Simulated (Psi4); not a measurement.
# RbNa (SMILES [Na][Rb]) at MP2/def2-SVP (Cholesky decomposition, core potential, density fitting for correlation, cholesky tolerance 0.001, sweep point 6)

What is the vertical ionisation energy of RbNa at MP2/def2-SVP (Cholesky decomposition, core potential, density fitting for correlation, cholesky tolerance 0.001, sweep point 6)? 

Program for the calculation: Psi4 1.11.

2 further runs of the same task are left out: 2 set aside as unsound or not needed.

## 1. The molecule

The species is RbNa (2 atoms), meant as a singlet with charge 0. As SMILES, `[Na][Rb]`. The shape is that of a PBE0-D4/def2-TZVP optimisation.

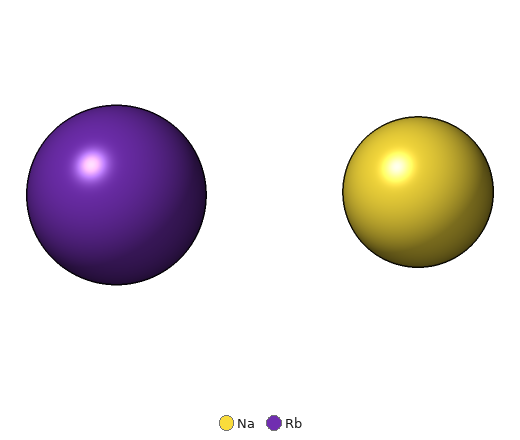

The structure, seen from a chosen angle (sodium yellow, rubidium purple).

## 2. A single-point energy at MP2/def2-SVP (Cholesky decomposition, core potential, density fitting for correlation, cholesky tolerance 0.001, sweep point 6)

narb.in

```
memory 1600 MB

molecule m {
  Na     0.000000     0.000000    -0.211020
  Rb     0.000000     0.000000     3.489100
  units angstrom
  symmetry c1
}

set {
  basis              def2-SVP
  puream             true
  scf_type           cd
  num_frozen_docc    1
  cholesky_tolerance 0.001
}

energy("mp2")
```

The run is started by

```console
$ psi4 -n 1 narb.in narb.out
```

narb.out:

```text
[...]
    !!!  WARNING: ECP capability is in beta. Please check occupations closely.  !!!
[...]
  Running in c1 symmetry.
[...]
  Nuclear repulsion =   14.158606709060788
[...]
  Multiplicity = 1
[...]
  Nalpha       = 10
  Nbeta        = 10
[...]
    Number of basis functions: 39
[...]
   @RHF iter   1:  -185.51889394405021   -6.10420e-01   4.49504e-03 ADIIS/DIIS
[...]
   @RHF iter  10:  -185.59142643651566   -3.32534e-12   3.67373e-09 DIIS
[...]
    Orbital Energies [Eh]
    ---------------------
    Doubly Occupied:
       1A    -40.448612     2A     -2.774294     3A     -1.578758
       4A     -1.496143     5A     -1.495881     6A     -1.495881
       7A     -0.810914     8A     -0.810914     9A     -0.810332
      10A     -0.141719
[...]
  @RHF Final Energy:  -185.59142643651566
   => Energetics <=
    Nuclear Repulsion Energy =             14.1586067090607877
    One-Electron Energy =                -295.7731698273590268
    Two-Electron Energy =                  96.0231366817825602
    Total Energy =                       -185.5914264365156896
[...]
 Multipole Moments:
 ------------------------------------------------------------------------------------
     Multipole            Electronic (a.u.)      Nuclear  (a.u.)        Total (a.u.)
 ------------------------------------------------------------------------------------
 L = 1.  Multiply by 2.5417464519 to convert [e a0] to [Debye]
 Dipole X            :         -0.0000000            0.0000000           -0.0000000
 Dipole Y            :          0.0000000            0.0000000            0.0000000
 Dipole Z            :         48.7493821          -47.1187869            1.6305952
 Magnitude           :                                                    1.6305952
[...]
```

Wall time 2.6 s (1 thread of Intel Xeon at 2.70GHz, shared host); peak memory 0.19 GiB.

## 3. The doublet cation at the same level

job.dat

```
memory 1600 mb

molecule m {
  1 2
  Na     0.000000     0.000000    -0.211020
  Rb     0.000000     0.000000     3.489100
  symmetry c1
}

set globals {
  reference uhf
  puream true
  scf_type cd
  num_frozen_docc 1
  cholesky_tolerance 0.001
  maxiter 100
}

result, w = energy("mp2/def2-SVP", return_wfn=True)
print_variables()
```

The run is started by

```console
$ psi4 job.dat job.out -n 1
```

job.out:

```text
[...]
    !!!  WARNING: ECP capability is in beta. Please check occupations closely.  !!!
[...]
  Running in c1 symmetry.
[...]
  Nuclear repulsion =   14.158606709060788
[...]
  Multiplicity = 2
[...]
  Nalpha       = 10
  Nbeta        = 9
[...]
    Number of basis functions: 39
[...]
   @UHF iter   1:  -185.41380043973368   -5.05327e-01   3.60995e-03 DIIS/ADIIS
[...]
   @UHF iter  11:  -185.46362971858875   -7.95808e-12   4.42678e-09 DIIS
[...]
   @S^2 Observed:                7.501112060E-01
[...]
    Orbital Energies [Eh]
    ---------------------
    Alpha Occupied:
       1A    -40.625733     2A     -2.952147     3A     -1.741053
       4A     -1.672669     5A     -1.672022     6A     -1.672022
       7A     -0.973932     8A     -0.972690     9A     -0.972690
      10A     -0.331482
    Alpha Virtual:
      11A     -0.112186    12A     -0.095592    13A     -0.095592
      14A     -0.070897    15A     -0.055948    16A     -0.055948
      17A     -0.050457    18A     -0.038241    19A     -0.038187
      20A     -0.026808    21A      0.006911    22A      0.006911
      23A      0.021199    24A      0.053330    25A      0.176729
[...]
  @UHF Final Energy:  -185.46362971858875
   => Energetics <=
    Nuclear Repulsion Energy =             14.1586067090607877
    One-Electron Energy =                -292.4320474133783136
    Two-Electron Energy =                  92.8098109857287739
    Total Energy =                       -185.4636297185887486
  UHF NO Occupations:
  HONO-2 :    8  A 1.9999912
  HONO-1 :    9  A 1.9999697
[...]
 Multipole Moments:
 ------------------------------------------------------------------------------------
     Multipole            Electronic (a.u.)      Nuclear  (a.u.)        Total (a.u.)
 ------------------------------------------------------------------------------------
 L = 1.  Multiply by 2.5417464519 to convert [e a0] to [Debye]
 Dipole X            :         -0.0000000            0.0000000           -0.0000000
 Dipole Y            :         -0.0000000            0.0000000           -0.0000000
 Dipole Z            :         46.4511306          -47.1187869           -0.6676563
 Magnitude           :                                                    0.6676563
[...]
```

It took 2.9 s on 1 thread of Intel Xeon at 2.70GHz, shared host; peak memory 0.19 GiB.

## 4. What came out

Level: MP2/def2-SVP (Cholesky decomposition, core potential, density fitting for correlation, cholesky tolerance 0.001, sweep point 6), 1 core orbital frozen.

| quantity | value |
| --- | --- |
| singlet RbNa: total energy | -185.66171 Eh |
| singlet RbNa: HOMO energy (Hartree–Fock orbitals) | -3.86 eV |
| singlet RbNa: LUMO energy (Hartree–Fock orbitals) | 0.04 eV |
| singlet RbNa: HOMO–LUMO gap (Hartree–Fock orbitals) | 3.89 eV |
| singlet RbNa: correlation energy (1 core orbital frozen) | -70.3 mEh |
| doublet cation: total energy | -185.51339 Eh |
| doublet cation: HOMO energy (Hartree–Fock orbitals) (highest over α and β) | -9.02 eV |
| doublet cation: LUMO energy (Hartree–Fock orbitals) (lowest over α and β) | -3.35 eV |
| doublet cation: correlation energy (1 core orbital frozen) | -49.8 mEh |
| doublet cation: ⟨S²⟩ of the reference determinant | 0.750 |
| vertical ionisation energy (to the doublet cation) | 4.036 eV |

In words: The vertical ionisation energy comes to 4.04 eV (93 kcal/mol).
